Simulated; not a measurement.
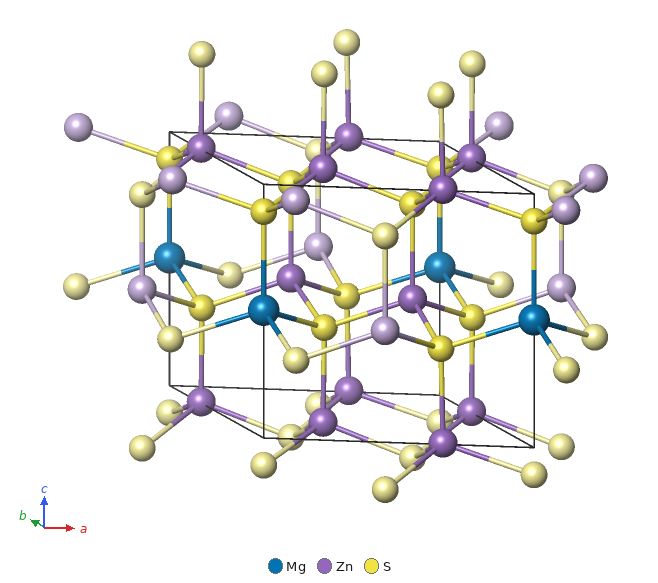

Crystal structure, ball-and-stick style, seen slightly off an axis. One conventional unit cell is framed, with atoms on its boundary repeated. Bonds that leave the box are completed with the atoms at their other ends, in fainter colours.

MgZn5S6, space group P31m (No. 157), a = 6.719 Å, b = 6.719 Å, c = 6.341 Å, α = 90.00°, β = 90.00°, γ = 120.00°. The cell started as a structure type filled with these elements by a generator (whether the compound takes this form wasn't checked). Earlier steps of the study, as a rule a relaxation of our own, may have changed the cell and positions, so they can lie some per cent off the listed ones. The program was used for an electronic-structure calculation on it.

This one geometry was computed with an electronic-structure code (DFT, plane waves, PAW) at three levels of theory: PBE, LDA and r2SCAN.

Q: Which level gives the highest pressure at this volume, and what does that say about its equilibrium volume?

A: Highest: PBE (0.0 GPa), which points to the largest equilibrium volume. Lowest, with the smallest volume: LDA (-5.4 GPa). Levels within 0.5 GPa of each other can't be told apart.

Q: How does the band gap change with the level of theory?

A: LDA: a gap of 1.99 eV, direct; PBE: a gap of 2.25 eV, direct; r2SCAN: a gap of 2.81 eV, direct.

Q: Collect the results in a table.

A:
| level | cutoff (eV) | k-mesh of the run's cell | gap (eV) | pressure (GPa) |
| --- | --- | --- | --- | --- |
| PBE | 420 | 6×6×4 | 2.25 | 0.0 |
| LDA | 420 | 6×6×4 | 1.99 | -5.4 |
| r2SCAN | 500 | 6×6×4 | 2.81 | -2.0 |

Gaps are taken on the k-mesh, the band path or extra points of each run.

Wall time of the runs with 12 atoms in the input: LDA single point, 47 s; PBE single point, 47 s; r2SCAN single point, 71 s. They ran on 4 threads of Intel Xeon Platinum 8488C (Sapphire Rapids). Launch command: `dft run input.yaml --threads 4 --pin off --max-ram 8192MiB --backend cpu --events-out ev --progress --plain --runs-dir out`. The times give a sense of scale, and aren't a controlled comparison. The hosts were shared with other jobs. The program was a development build.
